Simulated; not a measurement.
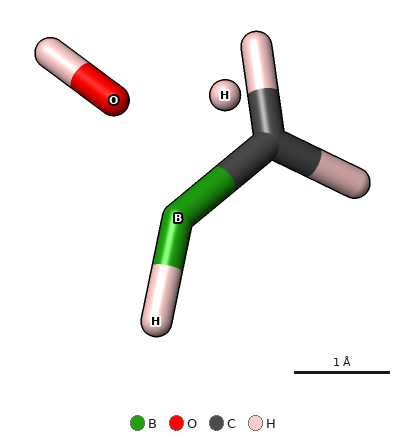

The input geometry (stick view, seen at a tilt). Bond lengths as drawn: B–C 1.45 Å, B–H 1.16 Å, C–H 1.08 Å and H–O 0.96 Å.

# Geometry relaxation, with input and output: CH₅BO

The run: geometry relaxation of CH₅BO. Method and program: RKS CAM-B3LYP/def2-SVP.

The input holds or restrains some coordinates. It belongs to a series of runs on one base structure; here: pulled along the bonds that form and break, towards end A.

What the program printed:
```
The last accepted step is kept in [file] (removed where the run ends without a failure and the disk answers)
Engine: dft, x86_64-unknown-linux-gnu
Functional definition: CAM-B3LYP
  parameter alpha = 0.19
  parameter beta = 0.46
  parameter omega = 0.33/bohr
  parameter ac = 0.81
  exchange = (1 - alpha - beta)*b88_x + beta*b88_x_sr(omega) + alpha*exact_x + beta*exact_x_lr(omega)
  correlation = (1 - ac)*vwn5_c + ac*lyp_c
746 factors; integrals over basis functions are off by at most 3.6e-4 eV
227 factors; integrals over basis functions are off by at most 1.3e-6 eV
mean field evaluation 1: about -3829.3571 eV, gradient 5.0e1 eV
mean field evaluation 2: about -3828.6582 eV, gradient 5.5e1 eV
mean field evaluation 4: about -3834.6385 eV, gradient 2.3e0 eV
mean field evaluation 8: about -3834.6489 eV, gradient 3.5e-2 eV
mean field -3834.64888808 eV, -140.9207474185 hartree, gradient 1.3e-5 eV, S^2 0.000000; 0 other end points of the search recorded, 0 dependent functions left out
the calculation of the forces begins
reference -3834.64898468 eV, -140.9207509685 hartree; 12, 12 occupied and 55, 55 virtual orbitals, 746 factors
relax step   1: F+E_penalty+E_count = -3834.64888808 eV  Δ(F+E_penalty+E_count) = +0.000e0 eV  max|allowed force component| = 2.091e0 eV/Å  E_restraint = 17.14006687 eV  max|allowed force component, restraints' pulls added| = 3.708e1 eV/Å  Δτ_max = 0.0000 Å  (25 SCF iters, accepted)
  distance H 3 - O 1 = 1.2839 Å
  distance B 0 - O 1 = 1.7468 Å
  distance H 3 - C 2 = 1.4007 Å
these checks for a lower state are left out or cut short: starts, cluster_reference, orbital_swaps, neighbouring_geometries, increment
746 factors; integrals over basis functions are off by at most 5.2e-4 eV
227 factors; integrals over basis functions are off by at most 1.3e-6 eV
mean field evaluation 16: about -3834.3499 eV, gradient 1.4e1 eV
mean field -3835.21753776 eV, -140.9416449088 hartree, gradient 3.3e-5 eV, S^2 0.000000; 0 other end points of the search recorded, 0 dependent functions left out
[... from here on the field's lines of each further geometry are left out, up to the last ...]
relax step   2: F+E_penalty+E_count = -3835.21753776 eV  Δ(F+E_penalty+E_count) = -5.686e-1 eV  max|allowed force component| = 3.725e0 eV/Å  E_restraint = 7.86964889 eV  max|allowed force component, restraints' pulls added| = 2.542e1 eV/Å  Δτ_max = 0.1949 Å  (31 SCF iters, accepted)
relax step   3: F+E_penalty+E_count = -3836.18887563 eV  Δ(F+E_penalty+E_count) = -9.713e-1 eV  max|allowed force component| = 4.061e0 eV/Å  E_restraint = 2.16697518 eV  max|allowed force component, restraints' pulls added| = 1.263e1 eV/Å  Δτ_max = 0.1993 Å  (31 SCF iters, accepted)
relax step   4: F+E_penalty+E_count = -3837.28884218 eV  Δ(F+E_penalty+E_count) = -1.100e0 eV  max|allowed force component| = 2.452e0 eV/Å  E_restraint = 0.10350784 eV  max|allowed force component, restraints' pulls added| = 3.460e0 eV/Å  Δτ_max = 0.1968 Å  (30 SCF iters, accepted)
relax step   5: F+E_penalty+E_count = -3837.76210668 eV  Δ(F+E_penalty+E_count) = -4.733e-1 eV  max|allowed force component| = 3.087e0 eV/Å  E_restraint = 0.03987094 eV  max|allowed force component, restraints' pulls added| = 2.015e0 eV/Å  Δτ_max = 0.1996 Å  (29 SCF iters, accepted)
relax step   6: F+E_penalty+E_count = -3837.99931984 eV  Δ(F+E_penalty+E_count) = -2.372e-1 eV  max|allowed force component| = 2.980e0 eV/Å  E_restraint = 0.06601010 eV  max|allowed force component, restraints' pulls added| = 1.290e0 eV/Å  Δτ_max = 0.1989 Å  (28 SCF iters, accepted)
relax step   7: F+E_penalty+E_count = -3838.14373360 eV  Δ(F+E_penalty+E_count) = -1.444e-1 eV  max|allowed force component| = 1.917e0 eV/Å  E_restraint = 0.12928272 eV  max|allowed force component, restraints' pulls added| = 6.697e-1 eV/Å  Δτ_max = 0.2000 Å  (28 SCF iters, accepted)
relax step   8: F+E_penalty+E_count = -3838.21491871 eV  Δ(F+E_penalty+E_count) = -7.119e-2 eV  max|allowed force component| = 2.096e0 eV/Å  E_restraint = 0.14328736 eV  max|allowed force component, restraints' pulls added| = 4.375e-1 eV/Å  Δτ_max = 0.2000 Å  (27 SCF iters, accepted)
relax step   9: F+E_penalty+E_count = -3838.20852024 eV  Δ(F+E_penalty+E_count) = +6.398e-3 eV  max|allowed force component| = 2.413e0 eV/Å  E_restraint = 0.13291328 eV  max|allowed force component, restraints' pulls added| = 7.009e-1 eV/Å  Δτ_max = 0.0775 Å  (24 SCF iters, accepted)
relax step  10: F+E_penalty+E_count = -3838.23276727 eV  Δ(F+E_penalty+E_count) = -2.425e-2 eV  max|allowed force component| = 2.275e0 eV/Å  E_restraint = 0.12697048 eV  max|allowed force component, restraints' pulls added| = 2.134e-1 eV/Å  Δτ_max = 0.1820 Å  (27 SCF iters, accepted)
relax step  11: F+E_penalty+E_count = -3838.23305033 eV  Δ(F+E_penalty+E_count) = -2.831e-4 eV  max|allowed force component| = 2.196e0 eV/Å  E_restraint = 0.13042242 eV  max|allowed force component, restraints' pulls added| = 3.618e-1 eV/Å  Δτ_max = 0.0771 Å  (27 SCF iters, rejected (line search))
the calculation of the forces begins
reference -3838.23861529 eV, -141.0526674603 hartree; 12, 12 occupied and 55, 55 virtual orbitals, 746 factors
relax step  12: F+E_penalty+E_count = -3838.23851772 eV  Δ(F+E_penalty+E_count) = -5.750e-3 eV  max|allowed force component| = 2.282e0 eV/Å  E_restraint = 0.12837839 eV  max|allowed force component, restraints' pulls added| = 1.485e-2 eV/Å  Δτ_max = 0.0384 Å  (24 SCF iters, accepted)
  distance H 3 - O 1 = 2.3028 Å
  distance B 0 - O 1 = 1.4149 Å
  distance H 3 - C 2 = 1.0857 Å
746 factors; integrals over basis functions are off by at most 8.3e-4 eV
227 factors; integrals over basis functions are off by at most 1.6e-6 eV
mean field evaluation 96: about -3838.2385 eV, gradient 1.8e-3 eV
```

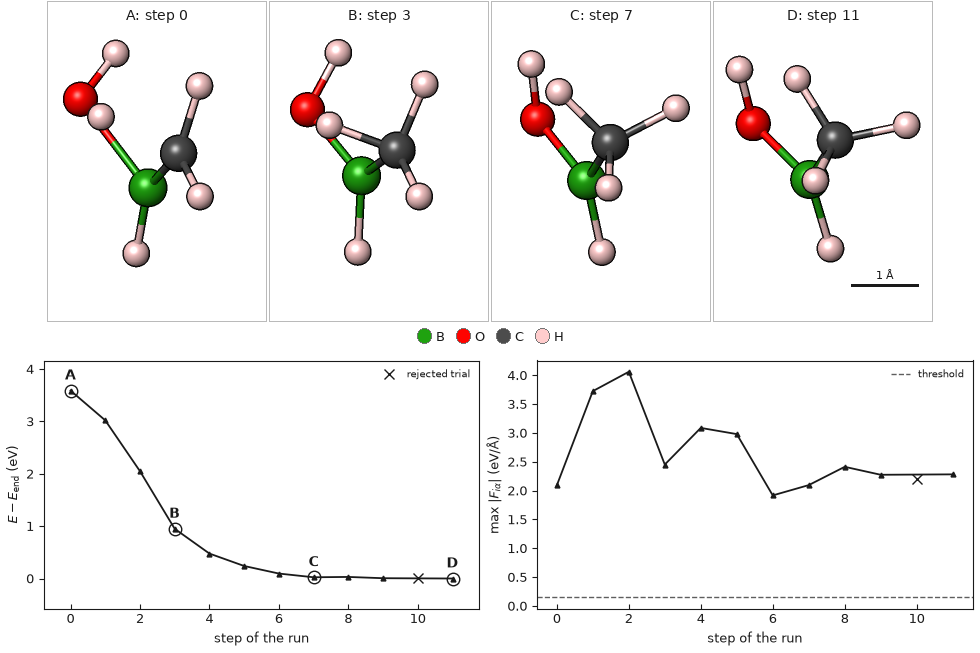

Frames of the restrained relaxation (ball-and-stick view, seen at a tilt) above the curves, on which the letters mark them (the first geometry is step 0 here and step 1 in the log).

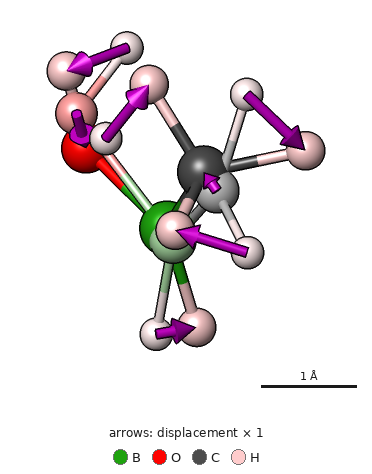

Start (faint) and end (solid) with the displacements as pink arrows, at true length (ball-and-stick view, seen at a tilt). The two geometries are laid on each other by the best rigid fit. The atom that moves furthest after the best rigid fit is H8 (0.87 Å). Largest moves by element: H 0.87 Å, O 0.57 Å, C 0.25 Å, B 0.21 Å. Among the contacts that change: B1–O2 1.747 → 1.415 Å, C3–H4 1.401 → 1.086 Å, B1–C3 1.449 → 1.553 Å, B1–H5 1.155 → 1.204 Å. New bonds form: C3–H4 (1.40 → 1.09 Å). Among the angles that change: O2–B1–C3 98.9° → 113.4°, B1–C3–H8 127.1° → 113.6°, C3–B1–H5 142.1° → 130.4°. Over 11 geometry steps the energy falls by 3.590 eV. The largest force component goes from 2.1 to 2.3 eV/Å. The line search rejected the trial step at point 10 (counted from 0) and went back. (Atoms are counted from 1 in the order of the input.)

```
mean field -3838.23851772 eV, -141.0526638747 hartree, gradient 4.3e-5 eV, S^2 0.000000; 1 other end points of the search recorded, 0 dependent functions left out
the calculation of the forces begins
reference -3838.23861529 eV, -141.0526674603 hartree; 12, 12 occupied and 55, 55 virtual orbitals, 746 factors
Total energy: -3838.23861529 eV, -141.0526674603 hartree
Atom 0 at    -0.714013    -0.353135    -0.196005 Å, force     1.139709    -2.281904    -0.192096 eV/Å
Atom 1 at    -0.083912    -1.614821    -0.310751 Å, force    -1.676437     1.488847    -0.029858 eV/Å
Atom 2 at     0.263218     0.790278     0.190420 Å, force    -0.398114     0.244998    -0.012483 eV/Å
Atom 3 at     1.191856     0.228384     0.216415 Å, force     0.944360     0.546200     0.240050 eV/Å
Atom 4 at    -1.899517    -0.329225    -0.403117 Å, force    -0.000710    -0.003629    -0.003501 eV/Å
Atom 5 at     0.861640    -1.561379    -0.132558 Å, force    -0.011298     0.000923    -0.000336 eV/Å
Atom 6 at     0.324014     1.608738    -0.542101 Å, force     0.001487    -0.002141    -0.001702 eV/Å
Atom 7 at     0.056716     1.230961     1.177697 Å, force     0.001003     0.006706    -0.000073 eV/Å
Dipole moment:     0.319054     0.197020     0.094724 e Å
```

Trajectory as extended XYZ (Å, eV, eV/Å), 12 frames, from step=1 to step=12:
```
8
Properties=species:S:1:pos:R:3:forces:R:3 step=1 energy=-3834.64889
B    -0.7503   -0.1190   -0.2826    2.0910  -1.3068   0.9386
O     0.4035   -1.4298   -0.2411   -1.6730   1.3092  -0.6010
C     0.1071    0.9503    0.1887   -0.3664  -0.0799   0.0195
H     0.7245   -0.1906   -0.3396    0.6038   0.4422  -0.1963
H    -1.7006   -0.3173   -0.9089   -0.7985  -0.2053  -0.6241
H     0.4664   -1.7844    0.6469    0.0460  -0.1869   0.5107
H    -0.0802    1.9880   -0.0589   -0.1459   0.3571  -0.4077
H     0.8296    0.9026    0.9955    0.2430  -0.3296   0.3602
8
Properties=species:S:1:pos:R:3:forces:R:3 step=2 energy=-3835.21754
B    -0.7059   -0.1708   -0.2786    1.3808  -3.7249   0.5252
O     0.3086   -1.5230   -0.2402   -2.4372   1.9978  -0.5087
C     0.1224    0.9301    0.1773    0.7212   0.2771   0.4014
H     0.7590    0.0011   -0.3471    0.3933   2.1169  -0.8492
H    -1.6982   -0.3219   -0.9093   -0.1358   0.0832  -0.2483
H     0.4647   -1.7966    0.6614   -0.0032  -0.2428   0.6140
H    -0.0831    1.9826   -0.0623    0.1758  -0.2735  -0.6217
H     0.8325    0.8983    0.9990   -0.0949  -0.2340   0.6873
8
Properties=species:S:1:pos:R:3:forces:R:3 step=3 energy=-3836.18888
B    -0.6645   -0.2550   -0.2695    1.0152  -4.0608   0.2287
O     0.1968   -1.6095   -0.2409   -2.7692   2.6529   0.3338
C     0.1448    0.9171    0.1702   -0.0067   0.5360   0.9164
H     0.8017    0.1952   -0.3619    1.3234   1.5197  -1.7788
H    -1.6940   -0.3210   -0.9089    0.3930   0.0748   0.0405
H     0.4657   -1.7987    0.6702    0.0823   0.0473  -0.1471
H    -0.0786    1.9735   -0.0722    0.1959  -0.6383  -0.5962
H     0.8281    0.8981    1.0131   -0.2337  -0.1317   1.0027
8
Properties=species:S:1:pos:R:3:forces:R:3 step=4 energy=-3837.28884
B    -0.6328   -0.3486   -0.2583    0.5055  -2.4521  -0.0551
O     0.0581   -1.6560   -0.2163   -2.0134   2.3775   0.8710
C     0.1591    0.9035    0.1771    0.0486  -0.3494   0.7287
H     0.8861    0.3623   -0.4227    1.2382   1.0335  -1.5942
H    -1.6756   -0.3242   -0.9043    0.5262  -0.0589   0.1158
H     0.4732   -1.7827    0.6566    0.1656   0.0865  -0.5553
H    -0.0793    1.9492   -0.0856   -0.0753  -0.5733  -0.3193
H     0.8113    0.8962    1.0533   -0.3954  -0.0639   0.8083
8
Properties=species:S:1:pos:R:3:forces:R:3 step=5 energy=-3837.76211
B    -0.6832   -0.3235   -0.2352    0.9059  -3.0873  -0.5769
O    -0.0242   -1.6191   -0.1582   -2.3161   2.0092   0.2446
C     0.2133    0.8551    0.1300   -0.1105   0.2499   0.8239
H     0.9903    0.3659   -0.4464    1.0765   0.9181  -0.9139
H    -1.7073   -0.3292   -0.8743   -0.0012   0.0326   0.1214
H     0.5915   -1.6422    0.5784    0.4723   0.0086  -0.0126
H    -0.0363    1.8949   -0.1206    0.0883  -0.2453  -0.2057
H     0.6558    0.7977    1.1263   -0.1153   0.1142   0.5192
8
Properties=species:S:1:pos:R:3:forces:R:3 step=6 energy=-3837.99932
B    -0.7108   -0.3233   -0.2618    0.8838  -2.9801  -0.0917
O    -0.0841   -1.6103   -0.1339   -1.4964   1.8433   0.3635
C     0.2352    0.8237    0.1135    0.0312   0.3597   0.8515
H     1.0916    0.3359   -0.3433    0.9576   0.7998  -0.6089
H    -1.7915   -0.3415   -0.7984    0.0508   0.0919   0.0752
H     0.6987   -1.5442    0.4425   -0.2237  -0.0946  -0.4565
H     0.0424    1.8579   -0.2032    0.1222  -0.1803  -0.0973
H     0.5185    0.8014    1.1847   -0.3256   0.1602  -0.0358
8
Properties=species:S:1:pos:R:3:forces:R:3 step=7 energy=-3838.14373
B    -0.7103   -0.3480   -0.2896    1.4592  -1.9169   1.0340
O    -0.1022   -1.6098   -0.0867   -1.7832   1.2446  -0.5933
C     0.2537    0.8046    0.1197   -0.4594   0.1664  -0.0584
H     1.1485    0.3188   -0.2556    1.0876   0.6095  -0.0725
H    -1.8293   -0.2916   -0.6893   -0.2824  -0.2145  -0.2221
H     0.7878   -1.5409    0.2771   -0.0211   0.0807  -0.0242
H     0.1226    1.8115   -0.2955   -0.0041  -0.0391   0.0050
H     0.3292    0.8553    1.2199    0.0035   0.0692  -0.0686
8
Properties=species:S:1:pos:R:3:forces:R:3 step=8 energy=-3838.21492
B    -0.7200   -0.3512   -0.2424    1.0352  -2.0955   0.0398
O    -0.0998   -1.6191   -0.1883   -1.4751   1.4400  -0.0846
C     0.2669    0.7931    0.1373   -0.4309   0.3776   0.3420
H     1.2058    0.2820   -0.0676    0.8470   0.5587   0.0237
H    -1.8815   -0.3195   -0.5834    0.1690  -0.0228   0.0728
H     0.8109   -1.5241    0.1239   -0.1336  -0.1385  -0.1087
H     0.2012    1.7470   -0.4141   -0.0178  -0.1677   0.1525
H     0.2165    0.9916    1.2346    0.0062   0.0481  -0.4375
8
Properties=species:S:1:pos:R:3:forces:R:3 step=9 energy=-3838.20852
B    -0.7193   -0.3484   -0.2280    1.5248  -2.4129   0.0322
O    -0.1055   -1.6292   -0.2218   -1.5533   1.7564  -0.0353
C     0.2629    0.7963    0.1468   -0.2438   0.3581   0.4008
H     1.2062    0.2646    0.0065    0.7738   0.6502   0.0433
H    -1.8612   -0.3296   -0.5364   -0.5123   0.0636  -0.0916
H     0.8140   -1.5388    0.0549    0.0263  -0.1636  -0.0452
H     0.2240    1.7257   -0.4510   -0.0006  -0.2316   0.1489
H     0.1789    1.0591    1.2290   -0.0150  -0.0203  -0.4530
8
Properties=species:S:1:pos:R:3:forces:R:3 step=10 energy=-3838.23277
B    -0.7148   -0.3511   -0.2113    1.2275  -2.2747   0.0973
O    -0.0875   -1.6173   -0.2754   -1.5672   1.4382  -0.1906
C     0.2634    0.7898    0.1830   -0.3923   0.2922  -0.1187
H     1.1973    0.2357    0.1791    0.9257   0.5415   0.2304
H    -1.8979   -0.3205   -0.4249   -0.0167  -0.0304  -0.0414
H     0.8636   -1.5642   -0.1119   -0.1800   0.0194   0.0165
H     0.3072    1.6297   -0.5260    0.0042   0.0140   0.0195
H     0.0686    1.1977    1.1873   -0.0014  -0.0001  -0.0130
8
Properties=species:S:1:pos:R:3:forces:R:3 step=11 energy=-3838.23305 accepted=F
B    -0.7133   -0.3578   -0.1759    1.0501  -2.1958  -0.6564
O    -0.0809   -1.6122   -0.3377   -1.6942   1.4918   0.1786
C     0.2628    0.7937    0.1844   -0.3750   0.1849   0.1457
H     1.1822    0.2204    0.2532    0.9674   0.5514   0.2906
H    -1.9026   -0.3399   -0.3662    0.0006   0.0000   0.0565
H     0.8634   -1.5559   -0.1598    0.0712  -0.0188  -0.0355
H     0.3686    1.6031   -0.5539   -0.0939  -0.0792  -0.0262
H     0.0198    1.2485    1.1559    0.0738   0.0656   0.0467
8
Properties=species:S:1:pos:R:3:forces:R:3 step=12 energy=-3838.23852
B    -0.7140   -0.3531   -0.1960    1.1397  -2.2819  -0.1921
O    -0.0839   -1.6148   -0.3108   -1.6764   1.4888  -0.0299
C     0.2632    0.7903    0.1904   -0.3981   0.2450  -0.0125
H     1.1919    0.2284    0.2164    0.9444   0.5462   0.2401
H    -1.8995   -0.3292   -0.4031   -0.0007  -0.0036  -0.0035
H     0.8616   -1.5614   -0.1326   -0.0113   0.0009  -0.0003
H     0.3240    1.6087   -0.5421    0.0015  -0.0021  -0.0017
H     0.0567    1.2310    1.1777    0.0010   0.0067  -0.0001
```

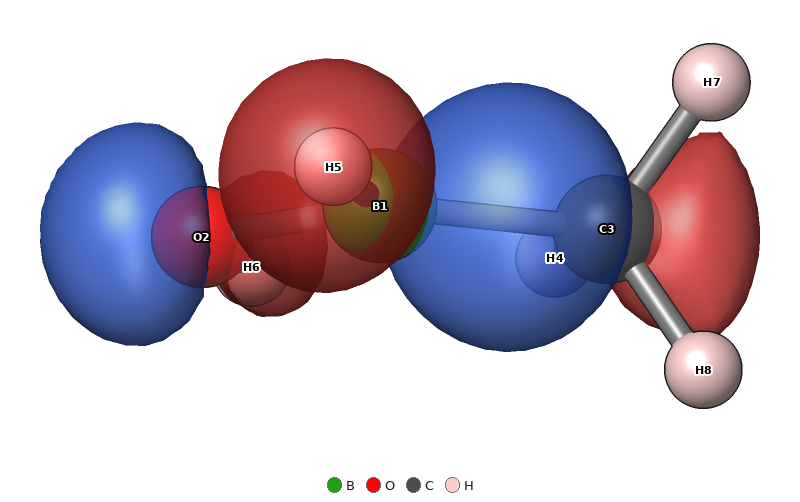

The HOMO at ±0.2 Å⁻³ᐟ² (blue and red are the two phases), seen from the side. Its weight (Hirshfeld) is mainly on C3 (25 %), O2 (25 %), B1 (25 %) and H5 (15 %). Its energy is −10.18 eV.

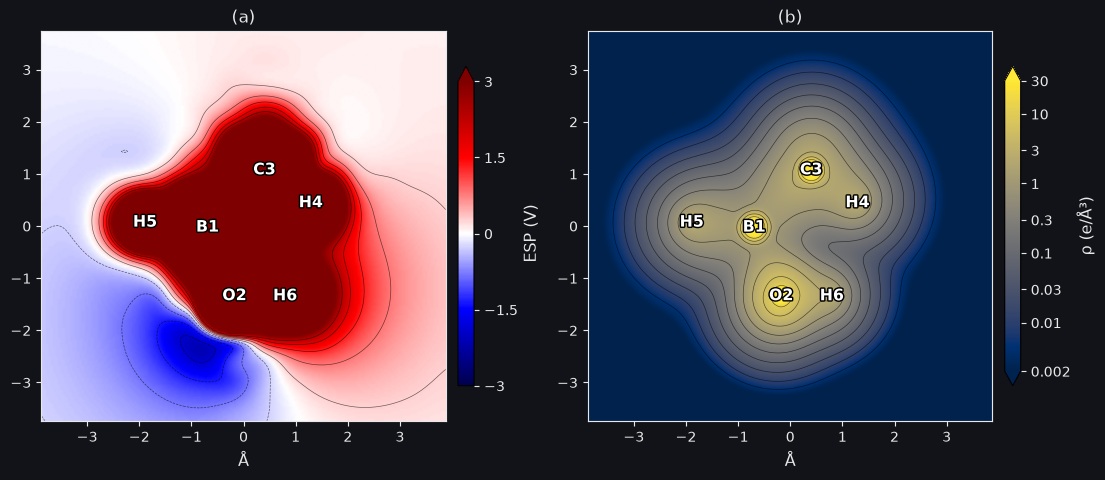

(a) molecular electrostatic potential; (b) total electron density on the plane of atoms O2, B1 and C3. Atoms in the plane: B, O, C and H. B–O (1.41 Å): ρ at the midpoint is about 1.9 e/Å³. O–H (0.96 Å): ρ at the midpoint is about 3.7 e/Å³, with its minimum of 2.4 e/Å³ about 0.8 Å from O. C–H (1.09 Å): ρ at the midpoint is about 1.9 e/Å³.

The run was set up as follows.

The input:
```yaml
crystal:
  periodic: [false, false, false]
  atoms:
    - { symbol: B, position_ang: [-0.7503, -0.119, -0.2826] }
    - { symbol: O, position_ang: [0.4035, -1.4298, -0.2411] }
    - { symbol: C, position_ang: [0.1071, 0.9503, 0.1887] }
    - { symbol: H, position_ang: [0.7245, -0.1906, -0.3396] }
    - { symbol: H, position_ang: [-1.7006, -0.3173, -0.9089] }
    - { symbol: H, position_ang: [0.4664, -1.7844, 0.6469] }
    - { symbol: H, position_ang: [-0.0802, 1.988, -0.0589] }
    - { symbol: H, position_ang: [0.8296, 0.9026, 0.9955] }
basis:
  gaussian: { orbitals: def2-SVP }
hamiltonian:
  xc: cam_b3lyp
relax:
  f_tol: 0.15
  max_steps: 25
  restrain:
    - { distance: [3, 1], at: 2.27, k: 30.0 }
    - { distance: [0, 1], at: 1.5, k: 30.0 }
    - { distance: [3, 2], at: 1.07, k: 30.0 }
output:
  orbitals: {}
```

Launched with:
```bash
dft run input.yaml --threads 2 --pin off --max-ram 3072MiB --backend cpu --events-out ev --progress --plain --runs-dir out
```

Summary:

- outcome: converged under the restraints of the input
- total energy: −3838.2386 eV
- mean-field energy: −3838.2386 eV
- largest force (length of the vector) at the end, held atoms and coordinates included: 2.558 eV/Å
- hardware: 2 threads of Intel Xeon (Granite Rapids), 16 GiB of memory available, shared host
- wall time: 7.7 s (CPU time 14 s)
- peak memory: 0.16 GiB
